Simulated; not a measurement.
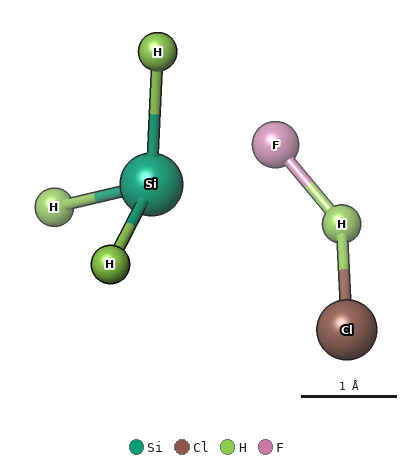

*The structure as given in the input (ball-and-stick view, seen at a tilt).*

Bond lengths as drawn: Cl–H 1.57 Å, F–H 1.15 Å and H–Si 1.49 to 1.50 Å.

# Run report: SiH4ClF, molecular dynamics (part 1 of 3)

- system: SiH4ClF
- method: RKS revPBE/6-31G*

It belongs to a series of runs on one base structure; here: dynamics from the highest image of the converged band.

Input file:
```yaml
crystal:
  periodic: [false, false, false]
  atoms:
    - { symbol: Si, position_ang: [-0.185606, 0.0, -0.09784] }
    - { symbol: Cl, position_ang: [0.061549, 0.0, 2.460077] }
    - { symbol: H, position_ang: [1.310375, 0.0, -0.007458] }
    - { symbol: H, position_ang: [-0.539831, 1.264326, -0.812244] }
    - { symbol: H, position_ang: [-0.53983, -1.264326, -0.812244] }
    - { symbol: F, position_ang: [-1.87939, 0.0, 0.778185] }
    - { symbol: H, position_ang: [-1.372168, 0.0, 1.814324] }
basis:
  gaussian: { orbitals: "6-31G*" }
hamiltonian:
  xc: revpbe
md:
  timestep: 0.5
  n_steps: 200
  ensemble: nve
  temperature: 300.0
  initial_velocities: maxwell_boltzmann
  seed: 9214
```

Machine: 1 thread of Arm Neoverse V2, 24 GiB of memory available, shared host.

Run as:
```bash
dft run input.yaml --threads 1 --pin off --max-ram 2048MiB --backend cpu --events-out ev --progress --plain --runs-dir out
```

What the program printed:
```
Engine: dft, aarch64-unknown-linux-gnu
Functional definition: revPBE
  parameter kappa = 1.245
  parameter beta = 0.06672455060314922
  exchange = pbe_x(kappa = kappa, mu = beta*pi^2/3)
  correlation = pbe_c(beta = beta)
745 factors; their error is unknown
mean field evaluation 1: about -23174.7549 eV, gradient 2.5e1 eV
mean field evaluation 2: about -23173.4990 eV, gradient 4.0e1 eV
mean field evaluation 4: about -23175.9561 eV, gradient 2.4e0 eV
mean field evaluation 8: about -23175.9267 eV, gradient 3.3e-2 eV
mean field -23175.92668833 eV, -851.6995965888 hartree, gradient 4.5e-5 eV, S^2 0.000000; 0 other end points of the search recorded, 0 dependent functions left out
the calculation of the forces begins
reference -23175.92672635 eV, -851.6995979861 hartree; 22, 22 occupied and 39, 39 virtual orbitals, 745 factors
md step     0: t =     0.00 fs  T =   300.0 K  F+E_penalty+E_count = -23175.92668833 eV  E_kin = 0.193890 eV  conserved = -23175.73279833 eV  (26 SCF iters)
these checks for a lower state are left out or cut short: starts, cluster_reference, orbital_swaps, neighbouring_geometries, increment
745 factors; their error is unknown
mean field evaluation 16: about -23175.9709 eV, gradient 5.8e-1 eV
mean field -23175.92493653 eV, -851.6995322115 hartree, gradient 1.3e-5 eV, S^2 0.000000; 0 other end points of the search recorded, 0 dependent functions left out
the calculation of the forces begins
reference -23175.92497453 eV, -851.6995336079 hartree; 22, 22 occupied and 39, 39 virtual orbitals, 745 factors
md step     1: t =     0.50 fs  T =   297.3 K  F+E_penalty+E_count = -23175.92493653 eV  E_kin = 0.192141 eV  conserved = -23175.73279563 eV  (28 SCF iters)
[... from here on the SCF iterations and repeated set-up lines of each step are left out, up to the last step ...]
md step     2: t =     1.00 fs  T =   289.4 K  F+E_penalty+E_count = -23175.91980905 eV  E_kin = 0.187040 eV  conserved = -23175.73276879 eV  (28 SCF iters)
md step     3: t =     1.50 fs  T =   277.0 K  F+E_penalty+E_count = -23175.91176717 eV  E_kin = 0.179046 eV  conserved = -23175.73272071 eV  (28 SCF iters)
md step     4: t =     2.00 fs  T =   261.4 K  F+E_penalty+E_count = -23175.90160354 eV  E_kin = 0.168945 eV  conserved = -23175.73265862 eV  (29 SCF iters)
md step     5: t =     2.50 fs  T =   244.0 K  F+E_penalty+E_count = -23175.89032319 eV  E_kin = 0.157729 eV  conserved = -23175.73259377 eV  (29 SCF iters)
md step     6: t =     3.00 fs  T =   226.6 K  F+E_penalty+E_count = -23175.87896902 eV  E_kin = 0.146430 eV  conserved = -23175.73253864 eV  (28 SCF iters)
md step     7: t =     3.50 fs  T =   210.3 K  F+E_penalty+E_count = -23175.86843063 eV  E_kin = 0.135928 eV  conserved = -23175.73250292 eV  (28 SCF iters)
md step     8: t =     4.00 fs  T =   196.2 K  F+E_penalty+E_count = -23175.85928925 eV  E_kin = 0.126797 eV  conserved = -23175.73249206 eV  (29 SCF iters)
md step     9: t =     4.50 fs  T =   184.5 K  F+E_penalty+E_count = -23175.85173774 eV  E_kin = 0.119233 eV  conserved = -23175.73250435 eV  (29 SCF iters)
md step    10: t =     5.00 fs  T =   174.9 K  F+E_penalty+E_count = -23175.84560165 eV  E_kin = 0.113069 eV  conserved = -23175.73253257 eV  (28 SCF iters)
md step    11: t =     5.50 fs  T =   166.9 K  F+E_penalty+E_count = -23175.84044715 eV  E_kin = 0.107880 eV  conserved = -23175.73256684 eV  (29 SCF iters)
md step    12: t =     6.00 fs  T =   159.6 K  F+E_penalty+E_count = -23175.83573747 eV  E_kin = 0.103141 eV  conserved = -23175.73259694 eV  (29 SCF iters)
md step    13: t =     6.50 fs  T =   152.2 K  F+E_penalty+E_count = -23175.83099173 eV  E_kin = 0.098376 eV  conserved = -23175.73261524 eV  (29 SCF iters)
md step    14: t =     7.00 fs  T =   144.3 K  F+E_penalty+E_count = -23175.82590515 eV  E_kin = 0.093287 eV  conserved = -23175.73261820 eV  (29 SCF iters)
md step    15: t =     7.50 fs  T =   135.9 K  F+E_penalty+E_count = -23175.82040886 eV  E_kin = 0.087803 eV  conserved = -23175.73260619 eV  (28 SCF iters)
md step    16: t =     8.00 fs  T =   127.0 K  F+E_penalty+E_count = -23175.81466920 eV  E_kin = 0.082087 eV  conserved = -23175.73258250 eV  (29 SCF iters)
md step    17: t =     8.50 fs  T =   118.3 K  F+E_penalty+E_count = -23175.80904034 eV  E_kin = 0.076488 eV  conserved = -23175.73255196 eV  (28 SCF iters)
md step    18: t =     9.00 fs  T =   110.6 K  F+E_penalty+E_count = -23175.80398983 eV  E_kin = 0.071470 eV  conserved = -23175.73251974 eV  (25 SCF iters)
md step    19: t =     9.50 fs  T =   104.5 K  F+E_penalty+E_count = -23175.80001610 eV  E_kin = 0.067525 eV  conserved = -23175.73249110 eV  (29 SCF iters)
md step    20: t =    10.00 fs  T =   100.7 K  F+E_penalty+E_count = -23175.79756919 eV  E_kin = 0.065100 eV  conserved = -23175.73246965 eV  (28 SCF iters)
md step    21: t =    10.50 fs  T =    99.8 K  F+E_penalty+E_count = -23175.79698692 eV  E_kin = 0.064529 eV  conserved = -23175.73245840 eV  (28 SCF iters)
md step    22: t =    11.00 fs  T =   102.1 K  F+E_penalty+E_count = -23175.79844623 eV  E_kin = 0.065987 eV  conserved = -23175.73245908 eV  (29 SCF iters)
md step    23: t =    11.50 fs  T =   107.5 K  F+E_penalty+E_count = -23175.80193388 eV  E_kin = 0.069461 eV  conserved = -23175.73247239 eV  (29 SCF iters)
md step    24: t =    12.00 fs  T =   115.6 K  F+E_penalty+E_count = -23175.80723607 eV  E_kin = 0.074738 eV  conserved = -23175.73249770 eV  (28 SCF iters)
md step    25: t =    12.50 fs  T =   126.0 K  F+E_penalty+E_count = -23175.81394853 eV  E_kin = 0.081415 eV  conserved = -23175.73253322 eV  (29 SCF iters)
md step    26: t =    13.00 fs  T =   137.6 K  F+E_penalty+E_count = -23175.82150708 eV  E_kin = 0.088931 eV  conserved = -23175.73257573 eV  (29 SCF iters)
md step    27: t =    13.50 fs  T =   149.5 K  F+E_penalty+E_count = -23175.82923965 eV  E_kin = 0.096619 eV  conserved = -23175.73262060 eV  (29 SCF iters)
md step    28: t =    14.00 fs  T =   160.6 K  F+E_penalty+E_count = -23175.83643939 eV  E_kin = 0.103777 eV  conserved = -23175.73266284 eV  (29 SCF iters)
md step    29: t =    14.50 fs  T =   169.8 K  F+E_penalty+E_count = -23175.84245232 eV  E_kin = 0.109756 eV  conserved = -23175.73269598 eV  (28 SCF iters)
md step    30: t =    15.00 fs  T =   176.5 K  F+E_penalty+E_count = -23175.84677697 eV  E_kin = 0.114063 eV  conserved = -23175.73271396 eV  (29 SCF iters)
md step    31: t =    15.50 fs  T =   180.2 K  F+E_penalty+E_count = -23175.84915901 eV  E_kin = 0.116447 eV  conserved = -23175.73271171 eV  (29 SCF iters)
md step    32: t =    16.00 fs  T =   181.0 K  F+E_penalty+E_count = -23175.84966569 eV  E_kin = 0.116978 eV  conserved = -23175.73268728 eV  (29 SCF iters)
md step    33: t =    16.50 fs  T =   179.6 K  F+E_penalty+E_count = -23175.84871607 eV  E_kin = 0.116074 eV  conserved = -23175.73264220 eV  (29 SCF iters)
md step    34: t =    17.00 fs  T =   177.1 K  F+E_penalty+E_count = -23175.84705075 eV  E_kin = 0.114468 eV  conserved = -23175.73258265 eV  (29 SCF iters)
md step    35: t =    17.50 fs  T =   175.0 K  F+E_penalty+E_count = -23175.84563043 eV  E_kin = 0.113111 eV  conserved = -23175.73251901 eV  (29 SCF iters)
md step    36: t =    18.00 fs  T =   174.9 K  F+E_penalty+E_count = -23175.84547229 eV  E_kin = 0.113008 eV  conserved = -23175.73246379 eV  (25 SCF iters)
md step    37: t =    18.50 fs  T =   178.0 K  F+E_penalty+E_count = -23175.84745565 eV  E_kin = 0.115027 eV  conserved = -23175.73242876 eV  (29 SCF iters)
md step    38: t =    19.00 fs  T =   185.2 K  F+E_penalty+E_count = -23175.85214226 eV  E_kin = 0.119721 eV  conserved = -23175.73242082 eV  (29 SCF iters)
md step    39: t =    19.50 fs  T =   196.8 K  F+E_penalty+E_count = -23175.85966362 eV  E_kin = 0.127223 eV  conserved = -23175.73244110 eV  (29 SCF iters)
md step    40: t =    20.00 fs  T =   212.3 K  F+E_penalty+E_count = -23175.86970428 eV  E_kin = 0.137219 eV  conserved = -23175.73248503 eV  (29 SCF iters)
md step    41: t =    20.50 fs  T =   230.6 K  F+E_penalty+E_count = -23175.88158177 eV  E_kin = 0.149040 eV  conserved = -23175.73254202 eV  (29 SCF iters)
md step    42: t =    21.00 fs  T =   250.3 K  F+E_penalty+E_count = -23175.89440207 eV  E_kin = 0.161801 eV  conserved = -23175.73260113 eV  (28 SCF iters)
md step    43: t =    21.50 fs  T =   270.1 K  F+E_penalty+E_count = -23175.90723512 eV  E_kin = 0.174582 eV  conserved = -23175.73265276 eV  (28 SCF iters)
md step    44: t =    22.00 fs  T =   288.7 K  F+E_penalty+E_count = -23175.91926937 eV  E_kin = 0.186579 eV  conserved = -23175.73269058 eV  (28 SCF iters)
md step    45: t =    22.50 fs  T =   305.1 K  F+E_penalty+E_count = -23175.92991450 eV  E_kin = 0.197202 eV  conserved = -23175.73271273 eV  (28 SCF iters)
md step    46: t =    23.00 fs  T =   318.9 K  F+E_penalty+E_count = -23175.93884241 eV  E_kin = 0.206122 eV  conserved = -23175.73272002 eV  (28 SCF iters)
md step    47: t =    23.50 fs  T =   330.0 K  F+E_penalty+E_count = -23175.94598159 eV  E_kin = 0.213267 eV  conserved = -23175.73271473 eV  (28 SCF iters)
md step    48: t =    24.00 fs  T =   338.5 K  F+E_penalty+E_count = -23175.95148656 eV  E_kin = 0.218788 eV  conserved = -23175.73269887 eV  (28 SCF iters)
md step    49: t =    24.50 fs  T =   345.1 K  F+E_penalty+E_count = -23175.95570892 eV  E_kin = 0.223036 eV  conserved = -23175.73267268 eV  (28 SCF iters)
md step    50: t =    25.00 fs  T =   350.5 K  F+E_penalty+E_count = -23175.95918822 eV  E_kin = 0.226554 eV  conserved = -23175.73263470 eV  (28 SCF iters)
md step    51: t =    25.50 fs  T =   356.0 K  F+E_penalty+E_count = -23175.96266481 eV  E_kin = 0.230082 eV  conserved = -23175.73258323 eV  (28 SCF iters)
md step    52: t =    26.00 fs  T =   363.0 K  F+E_penalty+E_count = -23175.96709426 eV  E_kin = 0.234576 eV  conserved = -23175.73251833 eV  (28 SCF iters)
md step    53: t =    26.50 fs  T =   373.2 K  F+E_penalty+E_count = -23175.97362537 eV  E_kin = 0.241180 eV  conserved = -23175.73244521 eV  (28 SCF iters)
md step    54: t =    27.00 fs  T =   388.5 K  F+E_penalty+E_count = -23175.98349599 eV  E_kin = 0.251118 eV  conserved = -23175.73237774 eV  (25 SCF iters)
md step    55: t =    27.50 fs  T =   410.8 K  F+E_penalty+E_count = -23175.99781557 eV  E_kin = 0.265481 eV  conserved = -23175.73233475 eV  (28 SCF iters)
md step    56: t =    28.00 fs  T =   440.9 K  F+E_penalty+E_count = -23176.01726750 eV  E_kin = 0.284931 eV  conserved = -23175.73233615 eV  (28 SCF iters)
md step    57: t =    28.50 fs  T =   478.8 K  F+E_penalty+E_count = -23176.04181490 eV  E_kin = 0.309422 eV  conserved = -23175.73239327 eV  (28 SCF iters)
md step    58: t =    29.00 fs  T =   523.0 K  F+E_penalty+E_count = -23176.07054085 eV  E_kin = 0.338039 eV  conserved = -23175.73250149 eV  (28 SCF iters)
md step    59: t =    29.50 fs  T =   571.1 K  F+E_penalty+E_count = -23176.10172541 eV  E_kin = 0.369084 eV  conserved = -23175.73264125 eV  (28 SCF iters)
md step    60: t =    30.00 fs  T =   619.5 K  F+E_penalty+E_count = -23176.13316475 eV  E_kin = 0.400383 eV  conserved = -23175.73278133 eV  (28 SCF iters)
md step    61: t =    30.50 fs  T =   665.0 K  F+E_penalty+E_count = -23176.16265096 eV  E_kin = 0.429761 eV  conserved = -23175.73289002 eV  (28 SCF iters)
md step    62: t =    31.00 fs  T =   704.8 K  F+E_penalty+E_count = -23176.18845964 eV  E_kin = 0.455515 eV  conserved = -23175.73294452 eV  (28 SCF iters)
md step    63: t =    31.50 fs  T =   737.7 K  F+E_penalty+E_count = -23176.20970888 eV  E_kin = 0.476774 eV  conserved = -23175.73293534 eV  (27 SCF iters)
md step    64: t =    32.00 fs  T =   763.8 K  F+E_penalty+E_count = -23176.22651278 eV  E_kin = 0.493646 eV  conserved = -23175.73286642 eV  (28 SCF iters)
md step    65: t =    32.50 fs  T =   784.7 K  F+E_penalty+E_count = -23176.23992041 eV  E_kin = 0.507166 eV  conserved = -23175.73275395 eV  (28 SCF iters)
md step    66: t =    33.00 fs  T =   803.1 K  F+E_penalty+E_count = -23176.25167247 eV  E_kin = 0.519052 eV  conserved = -23175.73262076 eV  (28 SCF iters)
md step    67: t =    33.50 fs  T =   822.1 K  F+E_penalty+E_count = -23176.26384390 eV  E_kin = 0.531351 eV  conserved = -23175.73249326 eV  (27 SCF iters)
md step    68: t =    34.00 fs  T =   844.9 K  F+E_penalty+E_count = -23176.27843707 eV  E_kin = 0.546042 eV  conserved = -23175.73239459 eV  (27 SCF iters)
md step    69: t =    34.50 fs  T =   873.7 K  F+E_penalty+E_count = -23176.29700694 eV  E_kin = 0.564663 eV  conserved = -23175.73234354 eV  (27 SCF iters)
md step    70: t =    35.00 fs  T =   909.8 K  F+E_penalty+E_count = -23176.32037054 eV  E_kin = 0.588020 eV  conserved = -23175.73235073 eV  (28 SCF iters)
md step    71: t =    35.50 fs  T =   953.2 K  F+E_penalty+E_count = -23176.34844564 eV  E_kin = 0.616029 eV  conserved = -23175.73241665 eV  (28 SCF iters)
md step    72: t =    36.00 fs  T =  1002.2 K  F+E_penalty+E_count = -23176.38023595 eV  E_kin = 0.647702 eV  conserved = -23175.73253416 eV  (24 SCF iters)
md step    73: t =    36.50 fs  T =  1054.1 K  F+E_penalty+E_count = -23176.41394982 eV  E_kin = 0.681261 eV  conserved = -23175.73268907 eV  (27 SCF iters)
md step    74: t =    37.00 fs  T =  1105.3 K  F+E_penalty+E_count = -23176.44724229 eV  E_kin = 0.714383 eV  conserved = -23175.73285915 eV  (26 SCF iters)
md step    75: t =    37.50 fs  T =  1152.0 K  F+E_penalty+E_count = -23176.47757938 eV  E_kin = 0.744566 eV  conserved = -23175.73301294 eV  (26 SCF iters)
md step    76: t =    38.00 fs  T =  1190.8 K  F+E_penalty+E_count = -23176.50273014 eV  E_kin = 0.769617 eV  conserved = -23175.73311290 eV  (26 SCF iters)
md step    77: t =    38.50 fs  T =  1219.6 K  F+E_penalty+E_count = -23176.52135420 eV  E_kin = 0.788233 eV  conserved = -23175.73312122 eV  (26 SCF iters)
md step    78: t =    39.00 fs  T =  1238.7 K  F+E_penalty+E_count = -23176.53357227 eV  E_kin = 0.800559 eV  conserved = -23175.73301315 eV  (26 SCF iters)
md step    79: t =    39.50 fs  T =  1251.0 K  F+E_penalty+E_count = -23176.54129049 eV  E_kin = 0.808490 eV  conserved = -23175.73280073 eV  (25 SCF iters)
md step    80: t =    40.00 fs  T =  1261.7 K  F+E_penalty+E_count = -23176.54796991 eV  E_kin = 0.815426 eV  conserved = -23175.73254428 eV  (24 SCF iters)
md step    81: t =    40.50 fs  T =  1277.0 K  F+E_penalty+E_count = -23176.55767980 eV  E_kin = 0.825342 eV  conserved = -23175.73233757 eV  (25 SCF iters)
md step    82: t =    41.00 fs  T =  1301.9 K  F+E_penalty+E_count = -23176.57365558 eV  E_kin = 0.841387 eV  conserved = -23175.73226880 eV  (24 SCF iters)
md step    83: t =    41.50 fs  T =  1337.8 K  F+E_penalty+E_count = -23176.59698519 eV  E_kin = 0.864615 eV  conserved = -23175.73236987 eV  (25 SCF iters)
md step    84: t =    42.00 fs  T =  1382.6 K  F+E_penalty+E_count = -23176.62614208 eV  E_kin = 0.893545 eV  conserved = -23175.73259697 eV  (26 SCF iters)
md step    85: t =    42.50 fs  T =  1430.9 K  F+E_penalty+E_count = -23176.65763800 eV  E_kin = 0.924780 eV  conserved = -23175.73285837 eV  (25 SCF iters)
md step    86: t =    43.00 fs  T =  1476.6 K  F+E_penalty+E_count = -23176.68740560 eV  E_kin = 0.954341 eV  conserved = -23175.73306457 eV  (25 SCF iters)
md step    87: t =    43.50 fs  T =  1514.8 K  F+E_penalty+E_count = -23176.71217573 eV  E_kin = 0.979010 eV  conserved = -23175.73316548 eV  (25 SCF iters)
md step    88: t =    44.00 fs  T =  1542.8 K  F+E_penalty+E_count = -23176.73028395 eV  E_kin = 0.997127 eV  conserved = -23175.73315672 eV  (25 SCF iters)
md step    89: t =    44.50 fs  T =  1560.8 K  F+E_penalty+E_count = -23176.74178094 eV  E_kin = 1.008716 eV  conserved = -23175.73306494 eV  (25 SCF iters)
md step    90: t =    45.00 fs  T =  1570.7 K  F+E_penalty+E_count = -23176.74805653 eV  E_kin = 1.015130 eV  conserved = -23175.73292647 eV  (25 SCF iters)
md step    91: t =    45.50 fs  T =  1575.9 K  F+E_penalty+E_count = -23176.75128210 eV  E_kin = 1.018508 eV  conserved = -23175.73277422 eV  (24 SCF iters)
md step    92: t =    46.00 fs  T =  1580.1 K  F+E_penalty+E_count = -23176.75388215 eV  E_kin = 1.021250 eV  conserved = -23175.73263258 eV  (25 SCF iters)
md step    93: t =    46.50 fs  T =  1586.9 K  F+E_penalty+E_count = -23176.75812142 eV  E_kin = 1.025601 eV  conserved = -23175.73252063 eV  (26 SCF iters)
md step    94: t =    47.00 fs  T =  1598.9 K  F+E_penalty+E_count = -23176.76579296 eV  E_kin = 1.033341 eV  conserved = -23175.73245181 eV  (25 SCF iters)
md step    95: t =    47.50 fs  T =  1617.7 K  F+E_penalty+E_count = -23176.77798432 eV  E_kin = 1.045546 eV  conserved = -23175.73243785 eV  (25 SCF iters)
md step    96: t =    48.00 fs  T =  1643.8 K  F+E_penalty+E_count = -23176.79489875 eV  E_kin = 1.062414 eV  conserved = -23175.73248483 eV  (26 SCF iters)
md step    97: t =    48.50 fs  T =  1676.0 K  F+E_penalty+E_count = -23176.81577163 eV  E_kin = 1.083183 eV  conserved = -23175.73258851 eV  (26 SCF iters)
md step    98: t =    49.00 fs  T =  1711.6 K  F+E_penalty+E_count = -23176.83895421 eV  E_kin = 1.106224 eV  conserved = -23175.73272976 eV  (25 SCF iters)
md step    99: t =    49.50 fs  T =  1747.4 K  F+E_penalty+E_count = -23176.86224154 eV  E_kin = 1.129371 eV  conserved = -23175.73287096 eV  (25 SCF iters)
md step   100: t =    50.00 fs  T =  1780.1 K  F+E_penalty+E_count = -23176.88347200 eV  E_kin = 1.150509 eV  conserved = -23175.73296258 eV  (25 SCF iters)
md step   101: t =    50.50 fs  T =  1807.7 K  F+E_penalty+E_count = -23176.90128963 eV  E_kin = 1.168330 eV  conserved = -23175.73295948 eV  (24 SCF iters)
md step   102: t =    51.00 fs  T =  1830.4 K  F+E_penalty+E_count = -23176.91580426 eV  E_kin = 1.182956 eV  conserved = -23175.73284807 eV  (25 SCF iters)
md step   103: t =    51.50 fs  T =  1850.7 K  F+E_penalty+E_count = -23176.92877015 eV  E_kin = 1.196107 eV  conserved = -23175.73266336 eV  (25 SCF iters)
md step   104: t =    52.00 fs  T =  1873.0 K  F+E_penalty+E_count = -23176.94301728 eV  E_kin = 1.210531 eV  conserved = -23175.73248624 eV  (25 SCF iters)
md step   105: t =    52.50 fs  T =  1901.3 K  F+E_penalty+E_count = -23176.96121738 eV  E_kin = 1.228811 eV  conserved = -23175.73240661 eV  (25 SCF iters)
md step   106: t =    53.00 fs  T =  1937.3 K  F+E_penalty+E_count = -23176.98454641 eV  E_kin = 1.252076 eV  conserved = -23175.73247020 eV  (25 SCF iters)
md step   107: t =    53.50 fs  T =  1979.5 K  F+E_penalty+E_count = -23177.01200753 eV  E_kin = 1.279357 eV  conserved = -23175.73265019 eV  (25 SCF iters)
```

Run time: the revPBE/6-31G* dynamics run behind this (7 atoms in its input) took 4.2 min (wall time) on one thread of Arm Neoverse V2. The machine was shared with other jobs. The program was a development build.
